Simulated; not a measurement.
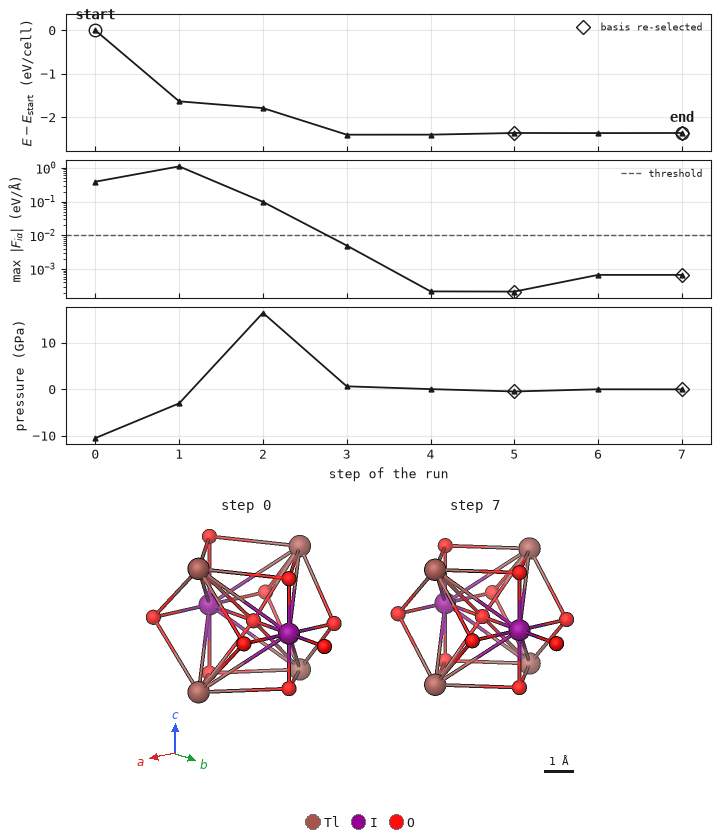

First and last geometry of a relaxation of a crystal of TlIO₃ (built on the CsInF3-225 type type), with the history of the run. The picture is a ball-and-stick view of the atoms within 4.2 Å of the atom that moves most (axes of the conventional cell (4 times the calculation's cell)), seen from a free direction. Lengths and directions refer to the drawn axes.

These are results of an electronic-structure code, DFT, PBEsol, plane waves, PAW, not measurements. Set-up: plane-wave cutoff 420 eV; k-point mesh 4 × 4 × 4; occupations fermi dirac; smearing width 0.03 eV; no spin polarisation; cell and atoms relaxed; force threshold 0.01 eV/Å; at most 120 steps.

What do the curves and the structures tell?

It converged. The largest moves relative to the cell, 0.23 Å, are those of O atoms. Tl and I stay in place. The volume changes by −19.0 %, with a = b = c 9.006 → 8.395 Å (−6.8 %). Among the contacts that change: I–O 2.495 → 2.099 Å, I–Tl 3.900 → 3.635 Å, O–Tl 3.194 → 2.968 Å, I–O 2.008 → 2.099 Å. The space group (tolerance 0.01 Å) goes from Fm-3m (No. 225) to Pm-3m (No. 221). The energy falls by 2.360 eV per cell of the calculation in 5 accepted moves (7 points after the start). The largest force component goes from 0.39 to 0.00067 eV/Å. Pressure: −10.48 GPa at the start and 0.00 GPa at the end. At 2 points the geometry stayed and the basis and grid were re-selected for the new cell (energy shift of 38.1 meV per cell of the calculation at most each time).

The PBEsol relaxation behind this (10 atoms in its input) took 14 s on 4 threads of Arm Neoverse V1, with a peak memory of 0.63 GiB. Launch command: `dft run input.yaml --threads 4 --pin off --max-ram 4608MiB --backend cpu --events-out ev --progress --plain --runs-dir out`. The host was shared, so the time is rough. The program was a development build.
